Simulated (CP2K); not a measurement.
# Aminoacetylene: bond lengths and angles

Aminoacetylene (C₂H₃N), its geometry optimised with PBE in CP2K. Hydrogen atoms carry no label.

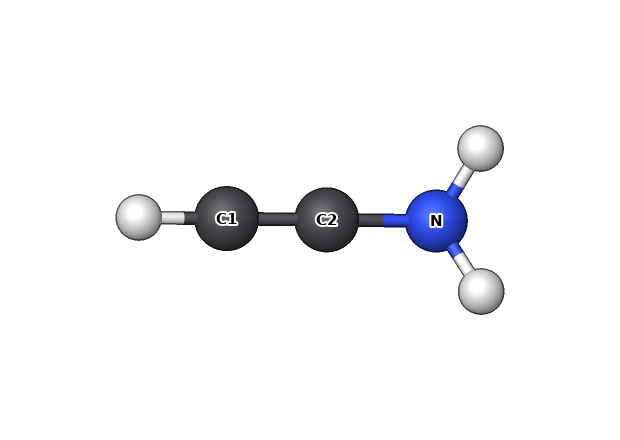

Among the bonds without hydrogen the shortest is a C–C bond with 1.214 Å, the longest a C–N bond with 1.354 Å.

| bond | length (Å) |
| --- | --- |
| C1–C2 | 1.214 |
| C2–N | 1.354 |

| angle | degrees |
| --- | --- |
| C1–C2–N | 176.2 |

Measured cost: 2.3 min on 2 threads of Arm Neoverse V1, shared host (CP2K, relaxation, PBE, C2H3N, 6 atoms, basis TZV2P-MOLOPT).
